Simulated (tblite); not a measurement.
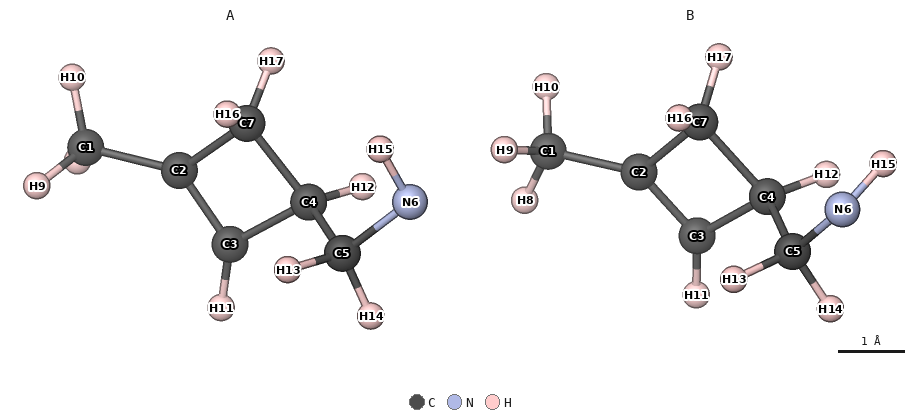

Two geometries of C$_{6}$H$_{10}$N (multiplicity 2), drawn at one scale. One is the start of a relaxation, the other its converged end. A ball-and-stick model, seen at a tilt.

Theory: tblite 0.8.0, GFN2-xTB geometry optimisation, gas phase. 

**Which of the two is the end point?**

Structure B is the relaxed one. The atom that moves furthest after the best rigid fit is H15 (0.88 Å). By element the largest moves are H 0.88 Å, N 0.55 Å, C 0.21 Å. Some distances before and after: C5–N6 1.466 → 1.391 Å, C1–C2 1.536 → 1.481 Å, C2–C3 1.365 → 1.334 Å, C3–C4 1.529 → 1.504 Å. Bond angles that change, for instance: C4–C5–N6 110.0° → 116.7°, C1–C2–C7 133.4° → 130.0°, C5–C4–C7 117.1° → 114.3°. Groups turn about C5–N6 by about 105°, C1–C2 by about 45°. After 156 geometry steps the energy has fallen by 28.9 kJ/mol.

Run time: the GFN2-xTB geometry optimisation behind this (17 atoms in its input) took 0.67 s on one thread of Intel Xeon 6975P-C, with a peak memory of 0.18 GiB. The host was shared with other jobs, which can slow a run.
